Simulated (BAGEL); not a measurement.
**B2H3SClO (SMILES BSB(O)Cl) at HF/3-21G (density fitting with qzvpp-jkfit)**

Aim: the vertical ionisation energy of B2H3SClO at HF/3-21G (density fitting with qzvpp-jkfit), from 2 runs. 

Program for the calculation: BAGEL 1.2.2.

3 further runs of the same task are left out: 3 set aside as unsound or not needed.

## 1. The system as given

B2H3SClO has 8 atoms, charge 0, and is taken as a singlet. As SMILES, `BSB(O)Cl`. Geometry: relaxed at PBE0-D4/def2-TZVP. This is one conformer, not always the lowest.

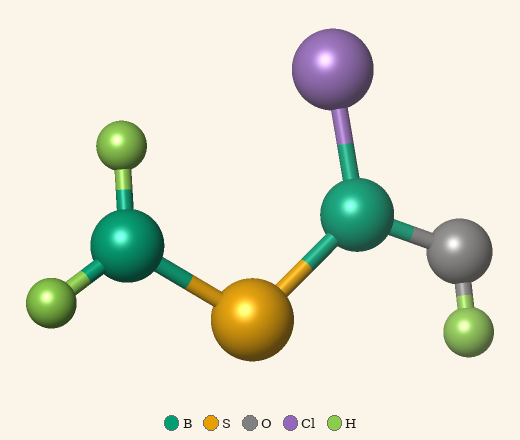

Viewed from a chosen angle; boron teal, sulfur amber, oxygen grey, chlorine purple, hydrogen green.

## 2. The energy at HF/3-21G (density fitting with qzvpp-jkfit)

The input, input.json:

```json
{ "bagel" : [

{
  "title" : "molecule",
  "basis" : "3-21g",
  "df_basis" : "qzvpp-jkfit",
  "angstrom" : true,
  "geometry" : [
    { "atom" : "B", "xyz" : [      -0.692400,       0.046900,       1.667900 ] },
    { "atom" : "S", "xyz" : [      -1.023900,       0.057700,      -0.080400 ] },
    { "atom" : "B", "xyz" : [       0.593700,      -0.049400,      -0.954900 ] },
    { "atom" : "O", "xyz" : [       0.593200,      -0.057300,      -2.300500 ] },
    { "atom" : "Cl", "xyz" : [       2.142800,      -0.141200,      -0.151500 ] },
    { "atom" : "H", "xyz" : [       0.415800,      -0.020700,       2.088900 ] },
    { "atom" : "H", "xyz" : [      -1.653800,       0.111600,       2.368200 ] },
    { "atom" : "H", "xyz" : [      -0.283200,      -0.004800,      -2.693500 ] }
  ]
},

{
  "title" : "hf"
},

{
  "title" : "print",
  "file" : "orbitals.molden",
  "orbitals" : true
}

]}
```

Command:

```console
$ BAGEL_NUM_THREADS=1 BAGEL input.json > input.out
```

Standard output:

```text
* using 1 threads per process

  ===============================================================
  ===============================================================

  *** Geometry ***

  { "atom" : "B", "xyz" : [     -1.308446,      0.088628,      3.151874 ] },
  { "atom" : "S", "xyz" : [     -1.934891,      0.109037,     -0.151934 ] },
  { "atom" : "B", "xyz" : [      1.121930,     -0.093352,     -1.804499 ] },
  { "atom" : "O", "xyz" : [      1.120986,     -0.108281,     -4.347315 ] },
  { "atom" : "Cl", "xyz" : [      4.049305,     -0.266829,     -0.286294 ] },
  { "atom" : "H", "xyz" : [      0.785748,     -0.039117,      3.947449 ] },
  { "atom" : "H", "xyz" : [     -3.125229,      0.210893,      4.475249 ] },
  { "atom" : "H", "xyz" : [     -0.535170,     -0.009071,     -5.089977 ] },

  Number of auxiliary basis functions:      537

  Since a DF basis is specified, we compute 2- and 3-index integrals:
    o Being stored without compression. Storage requirement is 0.015 GB

  Number of basis functions:       59
  Number of electrons      :       54

    * METHOD: MOLECULE                             0.20

  *** RHF ***

  === Nuclear Repulsion ===
   240.3213891421

      * DIIS with orbital gradients will be used.

  === RHF iteration (3-21g) ===
      0       -978.13052161          0.01974378           0.06
      1       -978.22642452          0.01159884           0.06
      2       -978.25603887          0.00147724           0.06
      3       -978.25711849          0.00032681           0.06
      4       -978.25718409          0.00007157           0.06
      5       -978.25718918          0.00001803           0.05
      6       -978.25718954          0.00000538           0.06
      7       -978.25718957          0.00000168           0.06
      8       -978.25718957          0.00000043           0.06
      9       -978.25718957          0.00000021           0.06
     10       -978.25718957          0.00000005           0.06
     11       -978.25718957          0.00000002           0.06
     12       -978.25718957          0.00000001           0.06
    * SCF iteration converged.

    * Permanent dipole moment:
           (    0.749804,    -0.045611,     0.115983) a.u.

    * METHOD: HF                                   0.89

    * METHOD: PRINT                                0.01

  ===============================================================
```

It took 1.3 s on 1 thread of Arm Neoverse V2, shared host; peak memory 0.1 GiB.

## 3. The doublet cation at the same level

The input, hf.json:

```json
{ "bagel" : [

{
  "title" : "molecule",
  "basis" : "3-21g",
  "df_basis" : "qzvpp-jkfit",
  "angstrom" : true,
  "geometry" : [
    { "atom" : "B", "xyz" : [      -0.692400,       0.046900,       1.667900 ] },
    { "atom" : "S", "xyz" : [      -1.023900,       0.057700,      -0.080400 ] },
    { "atom" : "B", "xyz" : [       0.593700,      -0.049400,      -0.954900 ] },
    { "atom" : "O", "xyz" : [       0.593200,      -0.057300,      -2.300500 ] },
    { "atom" : "Cl", "xyz" : [       2.142800,      -0.141200,      -0.151500 ] },
    { "atom" : "H", "xyz" : [       0.415800,      -0.020700,       2.088900 ] },
    { "atom" : "H", "xyz" : [      -1.653800,       0.111600,       2.368200 ] },
    { "atom" : "H", "xyz" : [      -0.283200,      -0.004800,      -2.693500 ] }
  ]
},

{ "title" : "uhf", "charge" : 1, "nopen" : 1 },

{ "title" : "print", "file" : "orbitals.molden", "orbitals" : true }

]}
```

Command:

```console
$ BAGEL_NUM_THREADS=1 BAGEL hf.json > hf.out
```

Standard output:

```text
* using 1 threads per process

  ===============================================================
  ===============================================================

  *** Geometry ***

  { "atom" : "B", "xyz" : [     -1.308446,      0.088628,      3.151874 ] },
  { "atom" : "S", "xyz" : [     -1.934891,      0.109037,     -0.151934 ] },
  { "atom" : "B", "xyz" : [      1.121930,     -0.093352,     -1.804499 ] },
  { "atom" : "O", "xyz" : [      1.120986,     -0.108281,     -4.347315 ] },
  { "atom" : "Cl", "xyz" : [      4.049305,     -0.266829,     -0.286294 ] },
  { "atom" : "H", "xyz" : [      0.785748,     -0.039117,      3.947449 ] },
  { "atom" : "H", "xyz" : [     -3.125229,      0.210893,      4.475249 ] },
  { "atom" : "H", "xyz" : [     -0.535170,     -0.009071,     -5.089977 ] },

  Number of auxiliary basis functions:      537

  Since a DF basis is specified, we compute 2- and 3-index integrals:
    o Being stored without compression. Storage requirement is 0.015 GB

  Number of basis functions:       59
  Number of electrons      :       54

    * METHOD: MOLECULE                             0.20

  *** Open-shell HF ***

  === Nuclear Repulsion ===
   240.3213891421

      * DIIS with orbital gradients will be used.

  === UHF iteration (3-21g) ===
      0       -977.66972689          0.04235990           0.12
      1       -977.79689234          0.02815913           0.12
      2       -977.83124832          0.01930873           0.11
      3       -977.85328833          0.00265229           0.11
      4       -977.85779282          0.00177360           0.11
      5       -977.86063971          0.00077276           0.11
      6       -977.86125333          0.00028788           0.12
      7       -977.86135738          0.00014955           0.11
      8       -977.86139507          0.00008855           0.11
      9       -977.86140592          0.00004679           0.11
     10       -977.86140845          0.00002492           0.11
     11       -977.86140952          0.00001422           0.11
     12       -977.86141009          0.00000899           0.11
     13       -977.86141036          0.00000488           0.11
     14       -977.86141040          0.00000293           0.11
     15       -977.86141042          0.00000247           0.11
     16       -977.86141043          0.00000232           0.11
     17       -977.86141043          0.00000232           0.11
     18       -977.86141044          0.00000234           0.11
     19       -977.86141043          0.00000224           0.11
     20       -977.86141041          0.00000191           0.11
     21       -977.86141039          0.00000162           0.11
     22       -977.86141039          0.00000139           0.11
     23       -977.86141038          0.00000097           0.12
     24       -977.86141038          0.00000037           0.11
     25       -977.86141038          0.00000022           0.11
     26       -977.86141038          0.00000012           0.11
     27       -977.86141038          0.00000007           0.11
     28       -977.86141038          0.00000006           0.11
     29       -977.86141038          0.00000005           0.11
     30       -977.86141038          0.00000004           0.11
     31       -977.86141038          0.00000004           0.12
     32       -977.86141038          0.00000004           0.12
     33       -977.86141038          0.00000004           0.11
     34       -977.86141038          0.00000003           0.11
     35       -977.86141038          0.00000003           0.11
     36       -977.86141038          0.00000002           0.11
     37       -977.86141038          0.00000002           0.11
     38       -977.86141038          0.00000001           0.11
     39       -977.86141038          0.00000001           0.11
    * SCF iteration converged.

    * S^2 (UHF) is 0.7600

    * Permanent dipole moment:
           (    2.327386,    -0.149605,    -0.675404) a.u.

    * METHOD: UHF                                  4.64

    * METHOD: PRINT                                0.01

  ===============================================================
```

Run time: 5.1 s. Hardware: 1 thread of Arm Neoverse V2, shared host; peak memory 0.1 GiB.

## 4. Results

At HF/3-21G (density fitting with qzvpp-jkfit):

| quantity | value |
| --- | --- |
| singlet B2H3SClO: total energy | -978.25719 Eh |
| singlet B2H3SClO: dipole moment | 1.93 D |
| singlet B2H3SClO: HOMO energy | -11.60 eV |
| singlet B2H3SClO: LUMO energy | 1.78 eV |
| singlet B2H3SClO: HOMO–LUMO gap | 13.38 eV |
| doublet cation: total energy | -977.86141 Eh |
| doublet cation: ⟨S²⟩ | 0.760 |
| vertical ionisation energy (to the doublet cation) | 10.770 eV |

What this shows: Removing an electron at fixed nuclei costs 10.77 eV (1039 kJ/mol). The negative HOMO energy of the first species, 11.60 eV, lies 0.83 eV above that difference.
